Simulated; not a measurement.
**CH$_{6}$O$_{2}$Sn: density, localisation and related maps**

```yaml
atoms:
  - { symbol: Sn, position_ang: [-0.0172, 0.0599, 0.3759] }
  - { symbol: H, position_ang: [0.0579, 0.0272, 2.1043] }
  - { symbol: O, position_ang: [1.8436, -0.1469, -0.3327] }
  - { symbol: H, position_ang: [2.4054, -0.6953, 0.2313] }
  - { symbol: C, position_ang: [-0.8443, 1.7616, -0.6307] }
  - { symbol: H, position_ang: [-1.8400, 1.4943, -1.0090] }
  - { symbol: H, position_ang: [-0.9185, 2.6220, 0.0489] }
  - { symbol: H, position_ang: [-0.1790, 2.0077, -1.4702] }
  - { symbol: O, position_ang: [-1.1171, -1.4802, -0.2700] }
  - { symbol: H, position_ang: [-0.7264, -2.3415, -0.0698] }
```

Core potentials replace the inner electrons of Sn.

All numbers below come from RKS B3LYP/def2-SVP.

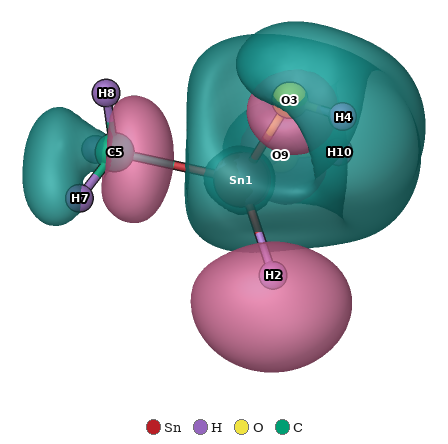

Figure 1. One frontier orbital at ±0.06 Å⁻³ᐟ² (teal and pink are the two phases), seen from one side.

Question: Which orbital is it: HOMO or LUMO?

Answer: The LUMO, at −0.35 eV. Its weight (Hirshfeld) is mainly on Sn1 (about 35 %), O3 (about 15 %), O9 (about 15 %), H2 (about 15 %), C5 (about 10 %) and H4 (about 5 %).

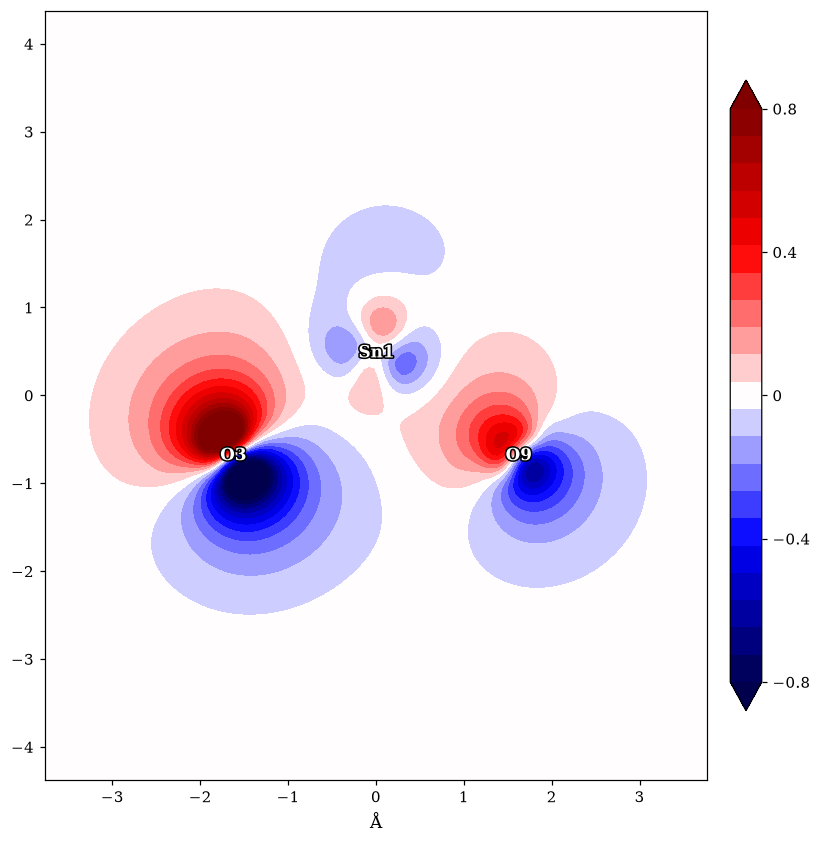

Figure 2. The HOMO−1 on the plane of atoms O3, Sn1 and O9 (values in Å⁻³ᐟ²; the overall sign is arbitrary).

Question: Where does this orbital lie, and at what energy?

Answer: It lies mainly on O3 (about 60 %), O9 (about 20 %), Sn1 (about 10 %) and H2 (about 5 %). Its energy is −7.72 eV.

Time and hardware: a run of the B3LYP/def2-SVP relaxation behind this (10 atoms in its input) took 22 s of wall time on 2 threads of Arm Neoverse V1, with a peak memory of 0.22 GiB. The command was `dft run input.yaml --threads 2 --pin off --max-ram 3072MiB --backend cpu --events-out ev --progress --plain --runs-dir out`. The host was shared, so the time is rough. The program was a development build.
